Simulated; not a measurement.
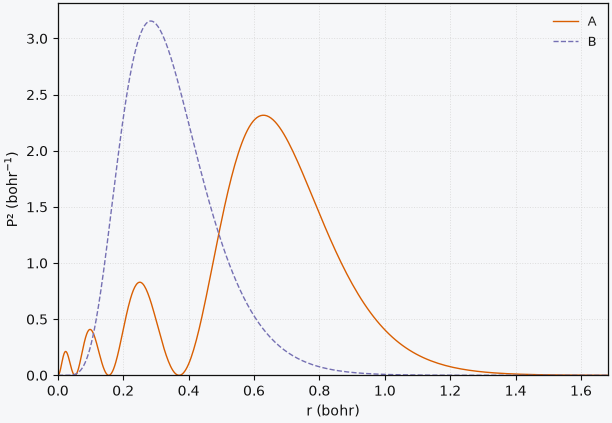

System: U²³⁺ (Z = 92, 69 electrons), configuration [Kr] 4d10 4f14 5p6 5d1 6p2 (open shells shared over both j by 2j + 1). Theory: Dirac Kohn-Sham, AM05, spin-unpolarised, spherical densities, finite nucleus (computed with the in-house radial solver).

The plot shows the radial probability densities P² (large components) of 5p1/2 and 4f7/2.

Question: Which curve belongs to which orbital?

Answer: A is 5p1/2; B is 4f7/2. 4f7/2: outer maximum at 0.284 bohr, ⟨r⟩ = 0.349 bohr, 0 nodes, eigenvalue −922.6 eV; 5p1/2: outer maximum at 0.629 bohr, ⟨r⟩ = 0.647 bohr, 3 nodes, eigenvalue −759.9 eV.

Time and hardware: the run behind this needed 0.19 s (wall time) on one thread (processor not recorded).
